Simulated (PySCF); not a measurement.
The calculation's input:

```
{"job": {"kind": "nmr", "xc": "PBE0", "basis": "pcSseg-1"}, "charge": 0, "multiplicity": 1}
B      2.601360    -0.338565    -0.240675
C      1.308066     0.180193    -0.877504
C      0.104367     0.119632    -0.297714
C     -1.271727     0.554204    -0.721092
C     -1.819979     0.028931     0.618077
C     -0.397337    -0.404061     1.017860
H      3.617502    -0.249189    -0.814564
H      2.577230    -0.826521     0.822891
H      1.328295     0.634562    -1.864556
H     -1.648853     0.045794    -1.608604
H     -1.374620     1.628356    -0.875809
H     -2.252557     0.795906     1.256784
H     -2.528839    -0.790500     0.521504
H      0.013909     0.104992     1.887969
H     -0.261232    -1.475745     1.153520
```

Launched as:

```sh
OMP_NUM_THREADS=1 python probes_run.py task.json out
```

Geometry: GFN2-xTB.

All numbers below come from PySCF, PBE0/pcSseg-1, SCF density, gas phase, non-relativistic.

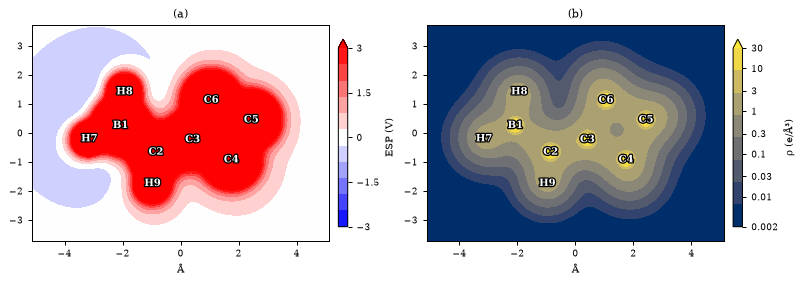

C5H9B (SMILES BC=C1CCC1). (a) electrostatic potential; (b) total electron density on the plane of atoms C3, C6 and C5.

Interpret the plot.

Answer.
- The plane passes through B, C and H nuclei.
- C–C (1.34 Å): ρ at the midpoint is about 2.3 e/Å³.
- C–B (1.53 Å): ρ at the midpoint is about 1.5 e/Å³.
- C–H (1.09 Å): the density is about 2 e/Å³ at the midpoint.
- C–C (1.50 Å): the density is about 1.7 e/Å³ at the midpoint.
- B–H (1.17 Å): ρ at the midpoint is about 1.3 e/Å³.
- Outside the dense part of the molecule the potential is most negative (−0.7 V) near H7.

Time and hardware: the PBE0/pcSseg-1 NMR shielding run behind this (15 atoms in its input) took 35 s of wall time on one thread of Arm Neoverse N1, with a peak memory of 0.7 GiB. The host was shared, so the time is rough.
